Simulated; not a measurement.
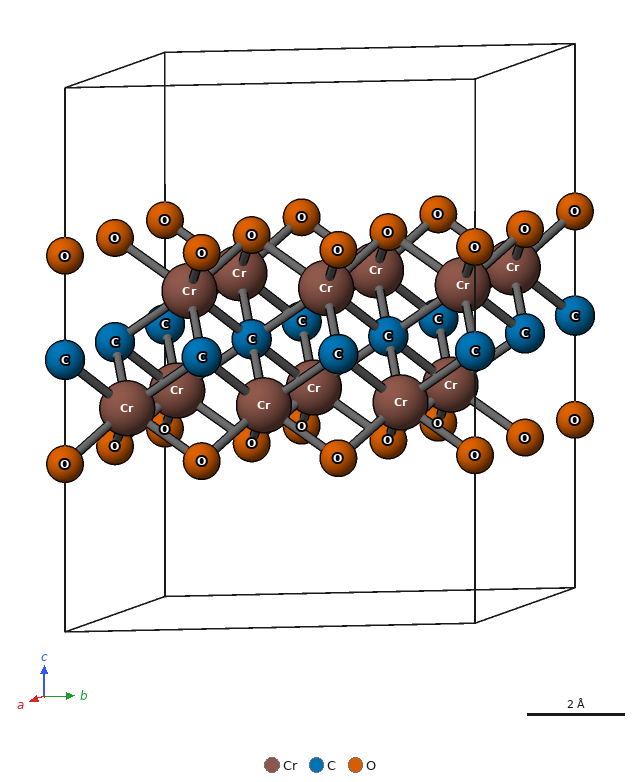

**Figure 1.** The structure as given in the input (ball-and-stick view of the 2 × 3 repeat of the cell, with the vacuum cut short, seen slightly off an axis). An atom can appear more than once, as a periodic image.

## Run report: Cr$_{2}$CO$_{2}$, geometry relaxation (part 1 of 3)

System: Cr$_{2}$CO$_{2}$ (slab, 5 atoms in the cell).
Method: DFT PBE+D3(BJ), scalar-relativistic, plane waves, PAW, spin-polarised.

It belongs to a series of runs on one base structure; here: sheet relaxed with its cell in the plane.

### Input
```yaml
crystal:
  lattice:
    - [2.85562, 0.0, 0.0]
    - [-1.42781, 2.47303946, 0.0]
    - [0.0, 0.0, 24.3433325109]
  atoms:
    - { symbol: Cr, position: [0.33333333, 0.66666667, 0.547302125], spin: 3.0 }
    - { symbol: Cr, position: [0.66666667, 0.33333333, 0.452697875], spin: 3.0 }
    - { symbol: C, position: [0.0, 0.0, 0.5] }
    - { symbol: O, position: [0.0, 0.0, 0.5892098999] }
    - { symbol: O, position: [0.0, 0.0, 0.4107901001] }
basis:
  ecutwfc: 420.0
  fft_grid_basis: typed
kpoints:
  mp_grid: { grid: [15, 15, 1] }
hamiltonian:
  xc: pbe
  dispersion: d3bj
  pseudopotentials: { kind: paw }
scf:
  occupations: { method: gaussian, width: 0.05 }
output:
  forces: true
  eigenvalues: true
  populations: true
  stress: true
efield:
  axis: 3
  dipole_correction: true
  ramp_width: 0.04
magnetization:
  spin_polarized: true
relax:
  adjacent_minimum: "off"
  f_tol: 0.02
  max_steps: 60
  cell: { fix: [c, alpha, beta], stress_tol: 0.05 }
```

Run as:
```bash
dft run input.yaml --threads 1 --pin off --max-ram 2211MiB --backend cpu --events-out ev --progress --plain --runs-dir out
```

### Output
```
Engine: dft, aarch64-unknown-linux-gnu
Pseudopotentials: kind: paw
Pseudopotential: Cr, paw, valence charge 14, recommended cutoff 420 eV (normal), Cr.paw
Pseudopotential: C, paw, valence charge 4, recommended cutoff 420 eV (normal), C.paw
Pseudopotential: O, paw, valence charge 6, recommended cutoff 420 eV (normal), O.paw
Functional definition: PBE
  parameter kappa = 0.804
  parameter beta = 0.06672455060314922
  exchange = pbe_x(kappa = kappa, mu = beta*pi^2/3)
  correlation = pbe_c(beta = beta)
Crystal: 5 atoms, lattice volume = 171.914 Å³
Basis set: ecut = 420 eV, 3369 PW (Γ), exchange–correlation on 40×40×360 points (8 copies of the dense FFT grid, shifted against one another)
Bands: 30, of which v1, the nominal top of the filled ones, is band 22 counted from 1 (21 counted from 0)
Symmetry: 6 space group operations
k-points: 27 of 225 (time reversal used)
Non-local potential: Cr, projectors of the file, l = 0: 3, l = 1: 2, l = 2: 3, l = 3: 1
Non-local potential: C, projectors of the file, l = 0: 2, l = 1: 2, l = 2: 1
Non-local potential: O, projectors of the file, l = 0: 2, l = 1: 2, l = 2: 1
PAW form: soft (Blöchl's): semilocal exchange-correlation on the pseudo side does not see the compensation charge
PAW one-centre angular grid: Cr, 590 points (default); XC on 64 Gauss nodes
PAW one-centre angular grid: C, 110 points (default); XC on 64 Gauss nodes
PAW one-centre angular grid: O, 110 points (default); XC on 64 Gauss nodes
Initial density: superposition of atomic densities (neutral atoms: chi_scale 0, normalization atom)
Starting moments: Σ|m| = 6 μB on 2 of 5 sites
Initial wavefunctions: pseudopotential atomic-orbital guess
Functional: x = pbe(κ = 0.804, μ = 0.2195149727645171), c = pbe(β = 0.06672455060314922)
SCF iter   1: F=—  HF=-8149.749754 eV  |F-HF|=—  |Δ(HF+E_count)|=         —  Δρ=1.07e-1 (↑1.07e-1 ↓6.61e-2)  dr2=4.70e1  dr2_m=2.50e0  M=2.657 μB ∫|m|=3.626 μB  β_m=0.54  ethr=3.10e-3  p=0.000 e·Å  D=7.08e-14 V/Å  ΔV_dip=-0.00 eV  dr2_dipole=2.35e-11  V_vac-E_F(+/−)=7.40/7.40 eV  ⟨swp⟩=10.4  Hψ=8858  notcnv=0
Mixer restart at iter 1: flushing history
efield: sawtooth ramp at fractional position 0.9800 (placed from the atoms, in the widest stretch of the axis that holds none; the zero of the levels goes with the place), width 0.0400; the density the first Hamiltonian is built on has a dipole p = 0.000 e·Å; the dipole correction subtracts the counter field D = 7.08e-14 V/Å, which shifts the + side's vacuum level by -0.00 eV against the − side's; the planar-averaged density in the ramp window peaks in size at 6.2e-6 e/Å³
preconditioner: auto → LDOS  [metal: Δε(μ)=0.021 eV  Ē_g=11.234 eV  σ=0.050 eV  W_gap=0.23  n_scr=16 (ndim 8)  ℏωp=15.0 eV  f_vac=0.702  D(μ)=0.90/eV (n_scr^D=6)]
spin=Collinear: LDOS preconditioning applied to the charge; magnetization (m = ρ↑ − ρ↓) channel mixes plain (no charge-response kernel on spin).
SCF iter   2: F=—  HF=-8141.197298 eV  |F-HF|=—  |Δ(HF+E_count)|=    8.55e0  Δρ=2.42e-2 (↑2.42e-2 ↓2.22e-2)  dr2=3.13e0  dr2_m=2.34e-1  M=2.695 μB ∫|m|=4.059 μB  β_m=1.00  ethr=3.10e-3  p=0.000 e·Å  D=3.60e-5 V/Å  ΔV_dip=-0.00 eV  dr2_dipole=1.93e-7  V_vac-E_F(+/−)=7.70/7.70 eV  ⟨swp⟩=4.1  Hψ=4888  notcnv=0  defer=82  κ⁻¹=1.0e0(r=1)
SCF iter   3: F=—  HF=-8140.786672 eV  |F-HF|=—  |Δ(HF+E_count)|=   4.11e-1  Δρ=1.08e-2 (↑9.61e-3 ↓1.08e-2)  dr2=2.71e-1  dr2_m=1.87e-2  M=2.482 μB ∫|m|=3.989 μB  β_m=1.00  ethr=3.10e-3  p=0.000 e·Å  D=2.77e-5 V/Å  ΔV_dip=-0.00 eV  dr2_dipole=1.73e-7  V_vac-E_F(+/−)=7.48/7.48 eV  ⟨swp⟩=2.0  Hψ=2962  notcnv=0  defer=87  κ⁻¹=7.2e-3(r=2)
SCF iter   4: F=—  HF=-8141.284817 eV  |F-HF|=—  |Δ(HF+E_count)|=         —  Δρ=2.14e-2 (↑2.14e-2 ↓1.92e-2)  dr2=8.63e-2  dr2_m=6.05e-1  M=1.814 μB ∫|m|=2.507 μB  β_m=1.00  ethr=6.16e-4  p=0.000 e·Å  D=1.05e-5 V/Å  ΔV_dip=-0.00 eV  dr2_dipole=5.64e-9  V_vac-E_F(+/−)=6.64/6.64 eV  ⟨swp⟩=3.5  Hψ=3632  notcnv=0  defer=86  κ⁻¹=7.2e-3(r=2)
SCF iter   5: F=—  HF=-8141.259858 eV  |F-HF|=—  |Δ(HF+E_count)|=   2.50e-2  Δρ=5.54e-3 (↑5.54e-3 ↓3.77e-3)  dr2=9.80e-2  dr2_m=2.67e-3  M=2.028 μB ∫|m|=2.613 μB  β_m=1.00  ethr=1.14e-4  p=0.000 e·Å  D=3.51e-6 V/Å  ΔV_dip=-0.00 eV  dr2_dipole=4.42e-9  V_vac-E_F(+/−)=6.74/6.74 eV  ⟨swp⟩=2.9  Hψ=3558  notcnv=0  defer=86  κ⁻¹=7.2e-3(r=2)
SCF iter   6: F=—  HF=-8141.229112 eV  |F-HF|=—  |Δ(HF+E_count)|=   3.07e-2  Δρ=1.32e-3 (↑1.12e-3 ↓1.32e-3)  dr2=5.05e-3  dr2_m=6.20e-4  M=2.040 μB ∫|m|=2.626 μB  β_m=1.00  ethr=1.14e-4  p=0.000 e·Å  D=4.88e-6 V/Å  ΔV_dip=-0.00 eV  dr2_dipole=2.06e-12  V_vac-E_F(+/−)=6.90/6.90 eV  ⟨swp⟩=2.6  Hψ=3635  notcnv=0  defer=87  κ⁻¹=5.2e-4(r=3)
SCF iter   7: F=—  HF=-8141.231030 eV  |F-HF|=—  |Δ(HF+E_count)|=   1.92e-3  Δρ=9.55e-4 (↑7.04e-4 ↓9.55e-4)  dr2=2.73e-3  dr2_m=1.51e-4  M=2.033 μB ∫|m|=2.610 μB  β_m=1.00  ethr=1.15e-5  p=0.000 e·Å  D=3.40e-6 V/Å  ΔV_dip=-0.00 eV  dr2_dipole=1.43e-11  V_vac-E_F(+/−)=6.93/6.93 eV  ⟨swp⟩=2.3  Hψ=2610  notcnv=0  defer=87  κ⁻¹=2.2e-5(r=4)
SCF iter   8: F=—  HF=-8141.232599 eV  |F-HF|=—  |Δ(HF+E_count)|=   1.57e-3  Δρ=3.54e-4 (↑3.54e-4 ↓3.54e-4)  dr2=3.22e-4  dr2_m=1.36e-6  M=2.027 μB ∫|m|=2.593 μB  β_m=1.00  ethr=6.21e-6  p=0.000 e·Å  D=1.10e-6 V/Å  ΔV_dip=-0.00 eV  dr2_dipole=2.15e-11  V_vac-E_F(+/−)=6.93/6.93 eV  ⟨swp⟩=2.0  Hψ=2337  notcnv=0  defer=87  κ⁻¹=3.4e-6(r=5)
SCF iter   9: F=—  HF=-8141.233789 eV  |F-HF|=—  |Δ(HF+E_count)|=   1.19e-3  Δρ=2.05e-4 (↑1.43e-4 ↓2.05e-4)  dr2=6.69e-5  dr2_m=1.45e-5  M=2.029 μB ∫|m|=2.596 μB  β_m=1.00  ethr=7.33e-7  p=0.000 e·Å  D=9.85e-8 V/Å  ΔV_dip=-0.00 eV  dr2_dipole=9.14e-12  V_vac-E_F(+/−)=6.92/6.92 eV  ⟨swp⟩=2.7  Hψ=2979  notcnv=0  defer=87  κ⁻¹=4.0e-7(r=6)
SCF iter  10: F=—  HF=-8141.234065 eV  |F-HF|=—  |Δ(HF+E_count)|=   2.75e-4  Δρ=9.40e-5 (↑6.25e-5 ↓9.40e-5)  dr2=1.07e-5  dr2_m=6.22e-6  M=2.030 μB ∫|m|=2.601 μB  β_m=1.00  ethr=1.52e-7  p=-0.000 e·Å  D=-1.75e-7 V/Å  ΔV_dip=0.00 eV  dr2_dipole=7.18e-13  V_vac-E_F(+/−)=6.92/6.92 eV  ⟨swp⟩=2.3  Hψ=2640  notcnv=0  defer=87  κ⁻¹=1.9e-7(r=7)
SCF iter  11: F=—  HF=-8141.234107 eV  |F-HF|=—  |Δ(HF+E_count)|=   4.26e-5  Δρ=2.90e-5 (↑2.12e-5 ↓2.90e-5)  dr2=1.56e-6  dr2_m=2.26e-7  M=2.031 μB ∫|m|=2.605 μB  β_m=1.00  ethr=2.44e-8  p=-0.000 e·Å  D=-8.06e-8 V/Å  ΔV_dip=0.00 eV  dr2_dipole=1.76e-14  V_vac-E_F(+/−)=6.92/6.92 eV  ⟨swp⟩=3.1  Hψ=3307  notcnv=0  defer=87  κ⁻¹=1.8e-8(r=8)
SCF iter  12: F=—  HF=-8141.234107 eV  |F-HF|=—  |Δ(HF+E_count)|=   5.80e-8  Δρ=1.70e-5 (↑1.44e-5 ↓1.70e-5)  dr2=2.58e-7  dr2_m=2.55e-7  M=2.031 μB ∫|m|=2.605 μB  β_m=1.00  ethr=3.56e-9  p=-0.000 e·Å  D=-2.04e-8 V/Å  ΔV_dip=0.00 eV  dr2_dipole=8.87e-14  V_vac-E_F(+/−)=6.92/6.92 eV  ⟨swp⟩=2.3  Hψ=2534  notcnv=0  defer=87  κ⁻¹=4.6e-8(r=8)
SCF iter  13: F=—  HF=-8141.234108 eV  |F-HF|=—  |Δ(HF+E_count)|=   6.90e-7  Δρ=9.70e-6 (↑6.44e-6 ↓9.70e-6)  dr2=1.43e-7  dr2_m=5.49e-8  M=2.031 μB ∫|m|=2.604 μB  β_m=1.00  ethr=5.86e-10  p=-0.000 e·Å  D=-1.64e-8 V/Å  ΔV_dip=0.00 eV  dr2_dipole=9.34e-14  V_vac-E_F(+/−)=6.92/6.92 eV  ⟨swp⟩=2.6  Hψ=3037  notcnv=0  defer=87  κ⁻¹=3.3e-7(r=8)
SCF iter  14: F=—  HF=-8141.234108 eV  |F-HF|=—  |Δ(HF+E_count)|=   1.50e-7  Δρ=2.04e-6 (↑2.04e-6 ↓1.99e-6)  dr2=8.25e-9  dr2_m=1.82e-9  M=2.031 μB ∫|m|=2.603 μB  β_m=1.00  ethr=3.25e-10  p=-0.000 e·Å  D=-1.10e-9 V/Å  ΔV_dip=0.00 eV  dr2_dipole=2.34e-13  V_vac-E_F(+/−)=6.92/6.92 eV  ⟨swp⟩=2.5  Hψ=2952  notcnv=0  defer=87  κ⁻¹=1.1e-6(r=8)
SCF iter  15: F=-8141.234108 eV  HF=-8141.234108 eV  |F-HF|=5.93e-8  |Δ(HF+E_count)|=   7.51e-8  Δρ=1.73e-6 (↑9.30e-7 ↓1.73e-6)  dr2=1.01e-8  dr2_m=6.34e-10  M=2.031 μB ∫|m|=2.603 μB  ethr=1.87e-11  p=0.000 e·Å  D=1.07e-8 V/Å  ΔV_dip=-0.00 eV  dr2_dipole=3.43e-13  V_vac-E_F(+/−)=6.92/6.92 eV  ⟨swp⟩=11.8  Hψ=7873  notcnv=0
SCF 1 converged in 15 iterations: F = -8141.234108 eV  dr2 = 1.01e-8
  greatest PAW one-centre occupation: 1.000 electrons in one spin orbital (limit 2), on the Cr atom at site 1 (counted from 0), in its partial waves of l = 0
relax step   1: F+E_penalty+E_count = -8141.23410822 eV  Δ(F+E_penalty+E_count) = +0.000e0 eV  max|allowed force component| = 1.398e0 eV/Å  Δτ_max = 0.0000 Å  P = -0.453 GPa  Ω = 171.914 Å³  fix = [c, alpha, beta]  reactions: c +5.581 GPa  (15 SCF iters, dr2 threshold 1.00e-7 eV, accepted)
Crystal: 5 atoms, lattice volume = 161.146 Å³
Basis set: ecut = 420 eV, 3141 PW (Γ), exchange–correlation on 40×40×360 points (8 copies of the dense FFT grid, shifted against one another)
Initial density: handed on by an earlier stage of this run
Starting moments: Σ|m| = 6 μB on 2 of 5 sites; this step starts from the density that it was given
Initial wavefunctions: those handed on with the density
iter 1 solved again at ethr=1.07e-3 eV; its pass at ethr=3.10e-3 eV (dr2=4.69e-1 eV) is discarded
```

Time and hardware: the run behind this (5 atoms in its input) took 8.3 min of wall time on one thread of Arm Neoverse V1, with a peak memory of 0.53 GiB. The host was shared with other jobs. The program was a development build.
